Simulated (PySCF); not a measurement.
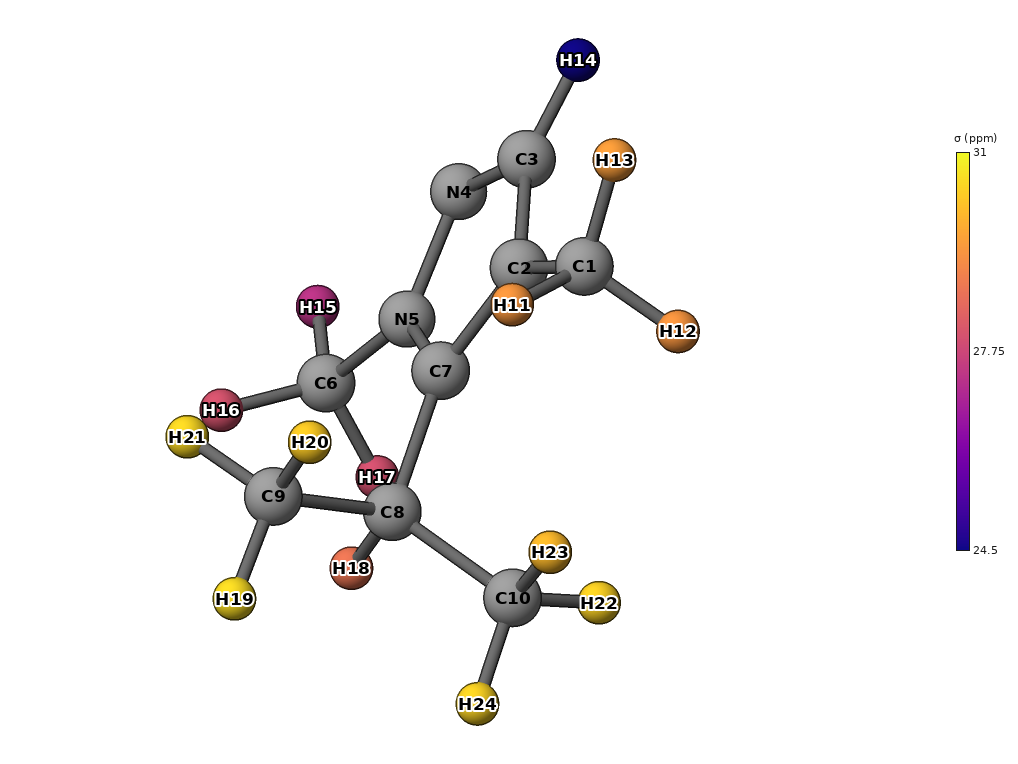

Atoms are coloured by their isotropic NMR shieldings (H only, the others grey). Computed geometry: GFN2-xTB optimisation. No frequency run is at hand to confirm it as a minimum. Properties computed with GIAO PBE0/pcSseg-1 NMR shielding, non-relativistic, gas phase (PySCF 2.14.0).

List the isotropic NMR shieldings of the H atoms.

```csv
atom,σ (ppm)
H11,29.43
H12,29.39
H13,29.53
H14,24.53
H15,27.36
H16,28.05
H17,27.98
H18,28.79
H19,30.56
H20,30.31
H21,30.51
H22,30.40
H23,30.02
H24,30.44
```

Run time: the PBE0/pcSseg-1 NMR shielding run behind this (24 atoms in its input) needed 84 s of wall time on one thread (processor not recorded).
